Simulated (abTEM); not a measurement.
# Diffracted beams against thickness: KBr along [110]

KBr, cubic, space group Fm3̄m (No. 225); a = 6.694 Å. A parallel beam of 200 keV electrons enters along [110]; the intensities behind ever thicker crystals come from a multislice simulation (abTEM), averaged over 3 snapshots of vibrating atoms. Each diffracted beam stands for itself alone; its equivalents by symmetry are as strong.

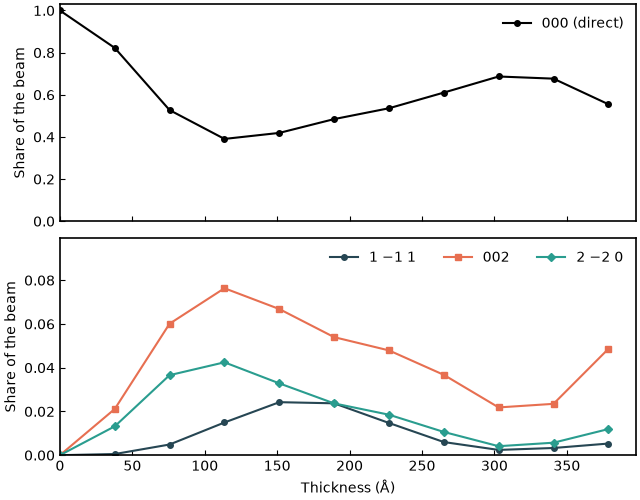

The direct beam falls to 39 % near 114 Å and is back at 69 % near 303 Å. This swing comes from repeated scattering: what leaves the direct beam returns to it further down. The strongest diffracted beam, 002, reaches 7.6 % at 114 Å. The potential includes the change by bonding. With free atoms instead, the largest difference among the thicknesses shown is on 000 at 227 Å: 51.7 instead of 53.6 %.

Cost of the run (abTEM, diffraction pattern, KBr): 2.7 min of wall time on 1 thread of Arm Neoverse N1, shared host.
